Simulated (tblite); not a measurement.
# Geometry relaxation, with input and output: C7H14Si

The run: geometry relaxation of C7H14Si, SMILES C=C1CCCC[C@@H]1[SiH3]. Method and program: GFN2-xTB geometry optimisation, gas phase (tblite 0.8.0).

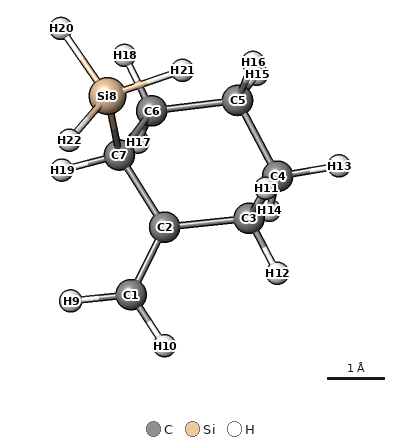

**Figure 1.** The starting structure (ball-and-stick view, seen at a tilt; atoms are numbered from 1 in the order of the input).

## Input
```
{"job": {"xc": "GFN2-xTB", "basis": "xTB", "kind": "relax"}, "charge": 0, "multiplicity": 1}
C      1.282700     2.008100    -0.793700
C      0.593400     1.010700    -0.220200
C     -0.408000     1.259500     0.883200
C     -1.772500     0.664400     0.510200
C     -1.656000    -0.824700     0.166700
C     -0.636300    -1.053000    -0.960200
C      0.758500    -0.439800    -0.663200
Si     1.854700    -1.496100     0.513200
H      1.989600     1.828800    -1.593200
H      1.131600     3.042000    -0.479800
H     -0.060700     0.830500     1.820200
H     -0.547800     2.334600     1.060000
H     -2.469200     0.778100     1.370000
H     -2.200400     1.202300    -0.331900
H     -2.636700    -1.189700    -0.159700
H     -1.377500    -1.395900     1.062500
H     -1.021500    -0.589500    -1.872700
H     -0.554100    -2.132600    -1.163800
H      1.311200    -0.456900    -1.602600
H      1.976300    -2.874600    -0.035200
H      1.224000    -1.576500     1.862000
H      3.208000    -0.910200     0.627300
```

The first line tells a small driver script what to run in tblite; the rest is the geometry in Å.

Hardware: 1 CPU thread, shared host.

Launched with:
```bash
OMP_NUM_THREADS=1 python <driver script> task.json out
```

## Output
```
step      E/eV     max force
  0    -648.77469    0.863
  1    -648.80792    0.634
  2    -648.82439    0.354
  3    -648.83836    0.272
  4    -648.84749    0.242
  5    -648.85271    0.173
  6    -648.85727    0.144
  7    -648.86132    0.211
  8    -648.86454    0.169
  9    -648.86677    0.116
 10    -648.86895    0.114
 11    -648.87164    0.176
 12    -648.87470    0.225
 13    -648.87739    0.176
 14    -648.87948    0.101
 15    -648.88127    0.105
 16    -648.88283    0.097
 17    -648.88387    0.076
 18    -648.88444    0.053
 19    -648.88489    0.049
 20    -648.88542    0.066
 21    -648.88595    0.064
 22    -648.88642    0.049
 23    -648.88682    0.043
 24    -648.88723    0.055
 25    -648.88763    0.059
 26    -648.88796    0.039
 27    -648.88796    0.039
 28    -648.88809    0.029
 29    -648.88830    0.031
 30    -648.88836    0.031
 31    -648.88850    0.028
 32    -648.88857    0.026
 33    -648.88862    0.021
 34    -648.88867    0.022
 35    -648.88873    0.018
 36    -648.88879    0.021
 37    -648.88885    0.016
 38    -648.88891    0.023
 39    -648.88897    0.022
 40    -648.88902    0.019
 41    -648.88907    0.013
 42    -648.88911    0.014
 43    -648.88914    0.013
 44    -648.88918    0.014
 45    -648.88923    0.016
 46    -648.88927    0.017
 47    -648.88930    0.016
 48    -648.88934    0.016
 49    -648.88937    0.015
 50    -648.88940    0.011
 51    -648.88943    0.013
 52    -648.88945    0.013
 53    -648.88947    0.012
 54    -648.88950    0.013
 55    -648.88952    0.010
 56    -648.88953    0.009
 57    -648.88953    0.006
 58    -648.88954    0.006
 59    -648.88955    0.006
 60    -648.88955    0.006
 61    -648.88956    0.005
 62    -648.88956    0.003
```

## Trajectory as extended XYZ (Å, eV, eV/Å), 10 of the 12 frames kept, from step=0 to step=62
```
22
Properties=species:S:1:pos:R:3:forces:R:3 step=0 energy=-648.77469
C     1.2827    2.0081   -0.7937   -0.5920  -0.4270   0.4600
C     0.5934    1.0107   -0.2202    0.4900   0.0990  -0.3990
C    -0.4080    1.2595    0.8832   -0.1830   0.1670  -0.4190
C    -1.7725    0.6644    0.5102   -0.1630  -0.3720   0.6590
C    -1.6560   -0.8247    0.1667    0.1680   0.0450  -0.0830
C    -0.6363   -1.0530   -0.9602    0.0990  -0.0290   0.2590
C     0.7585   -0.4398   -0.6632   -0.4610   0.2710   0.3610
Si    1.8547   -1.4961    0.5132   -0.2010  -0.1120   0.3820
H     1.9896    1.8288   -1.5932   -0.1200   0.0720   0.1670
H     1.1316    3.0420   -0.4798    0.1580  -0.4170  -0.1560
H    -0.0607    0.8305    1.8202    0.0980  -0.2380   0.0450
H    -0.5478    2.3346    1.0600    0.2010  -0.1300  -0.1350
H    -2.4692    0.7781    1.3700    0.3280   0.0000  -0.4370
H    -2.2004    1.2023   -0.3319    0.0470   0.0760  -0.1350
H    -2.6367   -1.1897   -0.1597    0.1110  -0.0080   0.0180
H    -1.3775   -1.3959    1.0625    0.0800   0.1490  -0.1880
H    -1.0215   -0.5895   -1.8727   -0.0260   0.0640   0.0130
H    -0.5541   -2.1326   -1.1638    0.0870   0.2730   0.1100
H     1.3112   -0.4569   -1.6026    0.0360   0.1790  -0.2130
H     1.9763   -2.8746   -0.0352   -0.0760   0.3790   0.1020
H     1.2240   -1.5765    1.8620    0.2270   0.0110  -0.3680
H     3.2080   -0.9102    0.6273   -0.3080  -0.0530  -0.0420
22
Properties=species:S:1:pos:R:3:forces:R:3 step=5 energy=-648.85271
C     1.2627    1.9863   -0.7855    0.0270   0.0450   0.0000
C     0.5892    0.9956   -0.2207    0.0400   0.0060  -0.0420
C    -0.4103    1.2511    0.8696    0.0030   0.0110   0.0090
C    -1.7698    0.6526    0.5149   -0.0510   0.0260   0.0830
C    -1.6485   -0.8234    0.1650    0.0290  -0.0140   0.0280
C    -0.6339   -1.0407   -0.9502    0.0040  -0.0440  -0.0350
C     0.7463   -0.4334   -0.6531   -0.0770   0.0370  -0.0140
Si    1.8303   -1.4872    0.5247   -0.0730   0.0630  -0.0060
H     1.9765    1.8309   -1.5740    0.0580  -0.1170  -0.0730
H     1.1411    3.0125   -0.4844   -0.0520   0.0310   0.0820
H    -0.0529    0.8094    1.8014    0.0450  -0.1190   0.0490
H    -0.5232    2.3251    1.0390    0.0660  -0.0230  -0.0340
H    -2.4563    0.7790    1.3557   -0.0060   0.0020   0.0090
H    -2.1883    1.1966   -0.3316   -0.0020   0.0300  -0.1240
H    -2.6238   -1.1941   -0.1591   -0.0030  -0.0550   0.0010
H    -1.3594   -1.3879    1.0520    0.0920  -0.0200   0.0470
H    -1.0223   -0.5820   -1.8633   -0.0260   0.0770  -0.0370
H    -0.5379   -2.1098   -1.1485    0.0470  -0.0540   0.0040
H     1.2995   -0.4349   -1.5994    0.0190   0.0460  -0.0540
H     1.9635   -2.8364   -0.0272   -0.0740  -0.0290  -0.0520
H     1.2373   -1.5778    1.8510   -0.0610  -0.0040   0.1620
H     3.1699   -0.9122    0.6230   -0.0070   0.1040  -0.0030
22
Properties=species:S:1:pos:R:3:forces:R:3 step=11 energy=-648.87164
C     1.2698    1.9869   -0.7872   -0.0480  -0.0610   0.0380
C     0.5885    0.9977   -0.2293   -0.0180  -0.0450   0.0220
C    -0.4031    1.2403    0.8695   -0.0090   0.0080   0.0170
C    -1.7700    0.6512    0.5130    0.0550   0.0210  -0.0040
C    -1.6396   -0.8285    0.1705    0.0330   0.0070  -0.0120
C    -0.6376   -1.0393   -0.9586    0.0570   0.0110  -0.0170
C     0.7385   -0.4248   -0.6651    0.0440  -0.0800   0.0160
Si    1.8032   -1.4746    0.5436   -0.0040   0.0890  -0.1520
H     1.9784    1.8049   -1.5771    0.0250   0.0710  -0.0180
H     1.1390    3.0063   -0.4668    0.0770   0.0450  -0.0360
H    -0.0429    0.7734    1.7931   -0.0090   0.0220  -0.0530
H    -0.4934    2.3161    1.0380   -0.0260  -0.0410   0.0890
H    -2.4597    0.7847    1.3512    0.0170  -0.0020  -0.0450
H    -2.1763    1.1903   -0.3470    0.0060  -0.0170   0.0050
H    -2.6112   -1.2167   -0.1442   -0.0170  -0.0340   0.0520
H    -1.3235   -1.3843    1.0552    0.0300   0.0000   0.0180
H    -1.0334   -0.5693   -1.8651   -0.0240  -0.0470  -0.0010
H    -0.5240   -2.1101   -1.1517   -0.0420   0.0510  -0.0530
H     1.2975   -0.4176   -1.6111   -0.0050  -0.0560   0.0440
H     1.9244   -2.8174   -0.0363   -0.0470   0.0170   0.0300
H     1.2270   -1.5755    1.8829   -0.0330   0.0150   0.0280
H     3.1379   -0.8742    0.6218   -0.0640   0.0260   0.0300
22
Properties=species:S:1:pos:R:3:forces:R:3 step=22 energy=-648.88642
C     1.2813    1.9884   -0.7886   -0.0190  -0.0110   0.0120
C     0.5871    1.0018   -0.2410    0.0290  -0.0290   0.0270
C    -0.3934    1.2271    0.8725   -0.0040   0.0040  -0.0120
C    -1.7569    0.6422    0.5047   -0.0130   0.0100  -0.0020
C    -1.6216   -0.8393    0.1767    0.0110  -0.0010   0.0160
C    -0.6464   -1.0382   -0.9761    0.0020   0.0070   0.0050
C     0.7266   -0.4223   -0.6806   -0.0030  -0.0030  -0.0290
Si    1.7741   -1.4530    0.5461   -0.0230   0.0210  -0.0140
H     1.9846    1.8150   -1.5872   -0.0180   0.0050   0.0120
H     1.1789    3.0097   -0.4598    0.0080  -0.0110   0.0030
H    -0.0313    0.7320    1.7789    0.0200   0.0140  -0.0170
H    -0.4866    2.2942    1.0833    0.0070   0.0010   0.0030
H    -2.4586    0.7840    1.3297    0.0020   0.0020   0.0050
H    -2.1498    1.1722   -0.3655   -0.0200   0.0170  -0.0210
H    -2.5977   -1.2516   -0.0917    0.0120  -0.0060   0.0100
H    -1.2603   -1.3720    1.0584   -0.0020  -0.0340   0.0120
H    -1.0610   -0.5635   -1.8717    0.0000  -0.0060   0.0050
H    -0.5353   -2.1052   -1.1872   -0.0050   0.0210  -0.0200
H     1.2970   -0.4314   -1.6171    0.0020   0.0120  -0.0350
H     1.8730   -2.8020   -0.0161    0.0260  -0.0180   0.0140
H     1.1979   -1.5486    1.8872   -0.0350   0.0130   0.0220
H     3.0881   -0.8201    0.6442    0.0230  -0.0080   0.0050
22
Properties=species:S:1:pos:R:3:forces:R:3 step=28 energy=-648.88809
C     1.2818    1.9888   -0.7873    0.0070  -0.0040   0.0050
C     0.5897    1.0003   -0.2415   -0.0160   0.0040  -0.0150
C    -0.3921    1.2250    0.8706    0.0030   0.0000   0.0090
C    -1.7561    0.6405    0.5040    0.0020   0.0000   0.0050
C    -1.6189   -0.8417    0.1798    0.0080  -0.0020   0.0010
C    -0.6494   -1.0351   -0.9785    0.0020  -0.0110  -0.0080
C     0.7257   -0.4220   -0.6885    0.0040  -0.0040   0.0010
Si    1.7692   -1.4500    0.5455    0.0070  -0.0060   0.0090
H     1.9813    1.8178   -1.5890    0.0060  -0.0020  -0.0010
H     1.1866    3.0087   -0.4531   -0.0110  -0.0060   0.0070
H    -0.0256    0.7283    1.7733    0.0020   0.0050   0.0220
H    -0.4866    2.2911    1.0853    0.0190   0.0050  -0.0080
H    -2.4582    0.7828    1.3285    0.0050   0.0150   0.0020
H    -2.1469    1.1695   -0.3690   -0.0210  -0.0050   0.0090
H    -2.5956   -1.2573   -0.0810    0.0160  -0.0060  -0.0060
H    -1.2502   -1.3758    1.0581   -0.0110  -0.0020   0.0090
H    -1.0684   -0.5581   -1.8702   -0.0060   0.0090  -0.0030
H    -0.5396   -2.1001   -1.1952    0.0010  -0.0150  -0.0220
H     1.2924   -0.4283   -1.6279    0.0000   0.0020  -0.0040
H     1.8825   -2.8061   -0.0008    0.0010   0.0160   0.0130
H     1.1803   -1.5361    1.8851   -0.0070   0.0130  -0.0250
H     3.0874   -0.8229    0.6510   -0.0140  -0.0060   0.0010
22
Properties=species:S:1:pos:R:3:forces:R:3 step=33 energy=-648.88862
C     1.2824    1.9873   -0.7865   -0.0040  -0.0040   0.0010
C     0.5886    0.9987   -0.2426    0.0080   0.0050   0.0000
C    -0.3911    1.2251    0.8711   -0.0020  -0.0010  -0.0040
C    -1.7555    0.6403    0.5053   -0.0010  -0.0030   0.0000
C    -1.6170   -0.8426    0.1801   -0.0070   0.0000   0.0040
C    -0.6487   -1.0370   -0.9799   -0.0070   0.0070   0.0030
C     0.7257   -0.4231   -0.6902    0.0080  -0.0020  -0.0010
Si    1.7685   -1.4485    0.5447    0.0090  -0.0130   0.0140
H     1.9824    1.8177   -1.5882    0.0000   0.0010   0.0030
H     1.1841    3.0066   -0.4513    0.0010  -0.0030   0.0030
H    -0.0256    0.7313    1.7766    0.0010   0.0040  -0.0070
H    -0.4814    2.2923    1.0830   -0.0020   0.0000  -0.0080
H    -2.4568    0.7856    1.3302    0.0070  -0.0130   0.0080
H    -2.1515    1.1680   -0.3663    0.0060   0.0000   0.0010
H    -2.5923   -1.2591   -0.0830   -0.0050   0.0000   0.0000
H    -1.2522   -1.3766    1.0602    0.0070  -0.0040  -0.0040
H    -1.0691   -0.5568   -1.8695   -0.0050   0.0040  -0.0020
H    -0.5398   -2.1018   -1.2014   -0.0030   0.0080   0.0010
H     1.2929   -0.4281   -1.6290    0.0010   0.0000  -0.0120
H     1.8835   -2.8051    0.0020    0.0020   0.0010   0.0050
H     1.1758   -1.5319    1.8817   -0.0100   0.0110  -0.0070
H     3.0865   -0.8230    0.6520   -0.0040   0.0020   0.0020
22
Properties=species:S:1:pos:R:3:forces:R:3 step=39 energy=-648.88897
C     1.2832    1.9860   -0.7858    0.0010  -0.0020   0.0010
C     0.5902    0.9961   -0.2437    0.0070   0.0100   0.0010
C    -0.3900    1.2246    0.8691    0.0020   0.0000  -0.0010
C    -1.7550    0.6385    0.5076    0.0040  -0.0050   0.0030
C    -1.6165   -0.8439    0.1803    0.0030   0.0000  -0.0020
C    -0.6491   -1.0351   -0.9812   -0.0080  -0.0070  -0.0020
C     0.7277   -0.4252   -0.6926   -0.0180   0.0100  -0.0070
Si    1.7691   -1.4492    0.5457   -0.0160   0.0110  -0.0090
H     1.9843    1.8180   -1.5867    0.0030   0.0050   0.0000
H     1.1826    3.0043   -0.4479    0.0070  -0.0020  -0.0050
H    -0.0243    0.7351    1.7767    0.0060   0.0000  -0.0040
H    -0.4793    2.2930    1.0759   -0.0100  -0.0050  -0.0010
H    -2.4521    0.7810    1.3364    0.0000  -0.0030  -0.0030
H    -2.1534    1.1666   -0.3626   -0.0040   0.0000   0.0090
H    -2.5921   -1.2604   -0.0835    0.0060   0.0050   0.0060
H    -1.2506   -1.3794    1.0590    0.0030  -0.0020  -0.0070
H    -1.0718   -0.5525   -1.8687    0.0090   0.0060   0.0030
H    -0.5421   -2.0991   -1.2060   -0.0020  -0.0070  -0.0030
H     1.2925   -0.4288   -1.6333    0.0020  -0.0060   0.0060
H     1.8859   -2.8066    0.0075    0.0020  -0.0080   0.0050
H     1.1651   -1.5224    1.8779    0.0010   0.0000   0.0030
H     3.0854   -0.8214    0.6548    0.0030   0.0020   0.0050
22
Properties=species:S:1:pos:R:3:forces:R:3 step=50 energy=-648.88940
C     1.2883    1.9862   -0.7871   -0.0010  -0.0030   0.0000
C     0.5902    0.9974   -0.2493    0.0050   0.0040   0.0080
C    -0.3885    1.2252    0.8657   -0.0010  -0.0010  -0.0010
C    -1.7533    0.6330    0.5132    0.0040   0.0000  -0.0010
C    -1.6144   -0.8477    0.1788   -0.0030   0.0030   0.0050
C    -0.6515   -1.0335   -0.9871   -0.0100   0.0000   0.0020
C     0.7254   -0.4249   -0.6975   -0.0060   0.0050   0.0000
Si    1.7623   -1.4458    0.5476   -0.0010   0.0000   0.0040
H     1.9915    1.8195   -1.5865   -0.0020  -0.0050   0.0010
H     1.1908    3.0041   -0.4469    0.0000  -0.0040  -0.0030
H    -0.0148    0.7414    1.7732   -0.0040  -0.0030  -0.0060
H    -0.4843    2.2935    1.0705    0.0040  -0.0030  -0.0080
H    -2.4449    0.7706    1.3477    0.0060  -0.0050  -0.0040
H    -2.1609    1.1631   -0.3516   -0.0030  -0.0020   0.0050
H    -2.5917   -1.2628   -0.0803    0.0060  -0.0010  -0.0050
H    -1.2437   -1.3874    1.0529    0.0020   0.0000  -0.0010
H    -1.0747   -0.5454   -1.8711   -0.0020   0.0080   0.0000
H    -0.5468   -2.0964   -1.2184    0.0070  -0.0030   0.0020
H     1.2922   -0.4323   -1.6366    0.0050   0.0030   0.0010
H     1.8866   -2.8080    0.0216   -0.0080   0.0070  -0.0010
H     1.1531   -1.5125    1.8781    0.0040  -0.0020   0.0000
H     3.0787   -0.8181    0.6622   -0.0040   0.0030   0.0000
22
Properties=species:S:1:pos:R:3:forces:R:3 step=56 energy=-648.88953
C     1.2902    1.9856   -0.7879    0.0010  -0.0010   0.0000
C     0.5905    0.9979   -0.2504   -0.0010   0.0020  -0.0010
C    -0.3880    1.2255    0.8641   -0.0020  -0.0010   0.0000
C    -1.7526    0.6309    0.5149   -0.0030  -0.0010   0.0010
C    -1.6134   -0.8491    0.1783    0.0010   0.0000  -0.0010
C    -0.6525   -1.0319   -0.9894    0.0040   0.0000   0.0030
C     0.7243   -0.4241   -0.6985    0.0020   0.0020  -0.0010
Si    1.7589   -1.4436    0.5497   -0.0010  -0.0010   0.0000
H     1.9934    1.8166   -1.5868    0.0010  -0.0010  -0.0010
H     1.1946    3.0036   -0.4479    0.0000  -0.0020  -0.0030
H    -0.0127    0.7422    1.7710   -0.0020   0.0020   0.0030
H    -0.4839    2.2939    1.0673   -0.0020  -0.0020   0.0000
H    -2.4408    0.7656    1.3524   -0.0020   0.0000   0.0030
H    -2.1653    1.1612   -0.3471    0.0000   0.0020   0.0010
H    -2.5902   -1.2651   -0.0810    0.0010   0.0020   0.0020
H    -1.2406   -1.3900    1.0508    0.0000   0.0000  -0.0010
H    -1.0774   -0.5414   -1.8717    0.0070  -0.0010   0.0050
H    -0.5459   -2.0943   -1.2226   -0.0020   0.0010  -0.0030
H     1.2932   -0.4317   -1.6364    0.0030  -0.0020  -0.0010
H     1.8821   -2.8059    0.0251   -0.0040  -0.0030  -0.0050
H     1.1510   -1.5113    1.8806    0.0000   0.0020   0.0010
H     3.0745   -0.8150    0.6646    0.0000   0.0030   0.0000
22
Properties=species:S:1:pos:R:3:forces:R:3 step=62 energy=-648.88956
C     1.2908    1.9851   -0.7883   -0.0010   0.0000  -0.0010
C     0.5905    0.9979   -0.2507    0.0010  -0.0020   0.0000
C    -0.3882    1.2254    0.8638    0.0010   0.0020   0.0000
C    -1.7528    0.6303    0.5157    0.0000  -0.0010   0.0000
C    -1.6128   -0.8494    0.1783    0.0010  -0.0020  -0.0020
C    -0.6519   -1.0316   -0.9895    0.0020   0.0010  -0.0020
C     0.7249   -0.4240   -0.6987    0.0000  -0.0020   0.0020
Si    1.7582   -1.4435    0.5503    0.0000   0.0000  -0.0010
H     1.9940    1.8153   -1.5872    0.0000  -0.0010   0.0000
H     1.1956    3.0034   -0.4493   -0.0010   0.0010  -0.0010
H    -0.0130    0.7429    1.7713    0.0010   0.0010   0.0010
H    -0.4847    2.2937    1.0665   -0.0010   0.0030   0.0010
H    -2.4402    0.7639    1.3541   -0.0010   0.0000   0.0010
H    -2.1667    1.1611   -0.3455   -0.0010   0.0000   0.0000
H    -2.5895   -1.2653   -0.0809   -0.0010  -0.0010   0.0000
H    -1.2396   -1.3907    1.0502    0.0000   0.0000   0.0010
H    -1.0761   -0.5398   -1.8711    0.0000   0.0010  -0.0020
H    -0.5460   -2.0937   -1.2244   -0.0010   0.0020   0.0010
H     1.2943   -0.4321   -1.6364   -0.0010   0.0000   0.0030
H     1.8793   -2.8056    0.0245    0.0000  -0.0010  -0.0010
H     1.1505   -1.5105    1.8814    0.0000   0.0000   0.0000
H     3.0732   -0.8134    0.6652    0.0020  -0.0010   0.0000
```

## Results in brief

- outcome: converged
- total energy: −648.8896 eV
- peak memory: 0.18 GiB

Time and hardware: the GFN2-xTB geometry optimisation behind this (22 atoms in its input) took 0.42 s on one thread of Arm Neoverse V2. The machine was shared, so the time is rough.
